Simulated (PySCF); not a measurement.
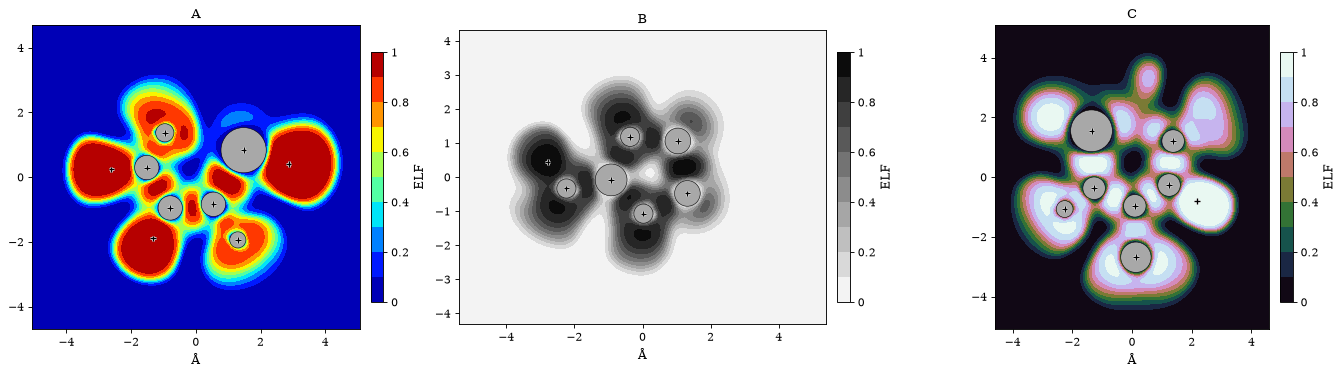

The electron localisation function of 3 systems, each on a plane through atoms (crosses mark nuclei in the plane; grey discs cover the cores).

Method: wB97X-D/def2-SVPD, SCF density, gas phase in PySCF.

System 1: C₄H₆BNO₃ (SMILES C[C@]1(C#N)COB(O)O1), the plane of atoms B7, O8 and H15. Geometry: GFN2-xTB.

| atom | x (Å) | y (Å) | z (Å) |
| --- | --- | --- | --- |
| C | -1.7524 | 0.5527 | 0.1477 |
| C | -0.4464 | -0.0300 | -0.3975 |
| C | -0.6872 | -0.6251 | -1.7059 |
| N | -0.8714 | -1.1087 | -2.7242 |
| C | 0.2010 | -1.0884 | 0.5556 |
| O | 1.4705 | -0.5751 | 0.8704 |
| B | 1.6376 | 0.6352 | 0.2210 |
| O | 2.7307 | 1.3993 | 0.3045 |
| O | 0.5394 | 0.9842 | -0.5208 |
| H | -2.1117 | 1.3288 | -0.5237 |
| H | -2.5035 | -0.2295 | 0.2294 |
| H | -1.5699 | 0.9923 | 1.1254 |
| H | -0.3819 | -1.2044 | 1.4748 |
| H | 0.3138 | -2.0627 | 0.0687 |
| H | 3.4272 | 1.0393 | 0.8527 |

System 2: C₅H₅ClO₂Si (SMILES O=C1C=C(Cl)C(=O)[SiH2]C1), the plane of atoms C4, C6 and Si8. Geometry: GFN2-xTB.

| atom | x (Å) | y (Å) | z (Å) |
| --- | --- | --- | --- |
| O | -0.4952 | -2.0700 | 1.5916 |
| C | -0.2091 | -1.3421 | 0.6701 |
| C | 1.1879 | -0.8953 | 0.4642 |
| C | 1.5841 | 0.2915 | -0.0202 |
| Cl | 3.2665 | 0.6527 | -0.1524 |
| C | 0.6806 | 1.3998 | -0.4256 |
| O | 1.1171 | 2.4355 | -0.8734 |
| Si | -1.2038 | 1.0789 | -0.1950 |
| C | -1.2107 | -0.8251 | -0.3136 |
| H | 1.9345 | -1.5980 | 0.8123 |
| H | -1.6113 | 1.5496 | 1.1274 |
| H | -1.9511 | 1.7022 | -1.2824 |
| H | -0.9060 | -1.1156 | -1.3195 |
| H | -2.1842 | -1.2645 | -0.1056 |

System 3: C₄H₅FO₃Si, the plane of atoms C3, C4 and F5. Geometry: GFN2-xTB.

```xyz
14

O     0.6243    0.8140   -1.2919
C     1.3451    1.1348   -0.3683
C     1.5676    0.2810    0.7737
C     0.8484   -0.8483    0.7924
F     1.0075   -1.7143    1.7957
Si   -0.4310   -1.3264   -0.5507
O    -1.7642   -0.3412   -0.6508
C    -2.0300    0.8098   -0.0901
O    -1.3818    1.3583    0.7497
H     1.8698    2.1009   -0.3808
H     2.2593    0.5698    1.5490
H     0.1010   -1.5292   -1.8824
H    -1.0417   -2.5313    0.0224
H    -2.9750    1.2215   -0.4900
```

**Which map belongs to which system?**

Panel A is system 3, C₄H₅FO₃Si: the plane holds O, C, F, Si and H. C–O (1.21 Å): the ELF peaks at about 0.85 between the atoms: a short, multiple covalent bond. Panel B is system 1, C₄H₆BNO₃: the plane holds C, O, B and H. B–O (1.34 Å): the ELF peaks at about 0.90 between the atoms: a short, strongly polar bond. Panel C is system 2, C₅H₅ClO₂Si: the plane holds C, Cl, O, Si and H. C–O (1.21 Å): the ELF peaks at about 0.85 between the atoms (a short, multiple covalent bond).

Cost: 3 timed runs behind this (TDDFT wB97X-D/def2-SVPD; inputs of 14 to 15 atoms) took 2 to 2.1 min of wall time each, on one thread of Arm Neoverse N1. The hosts were shared with other jobs, which can slow a run.
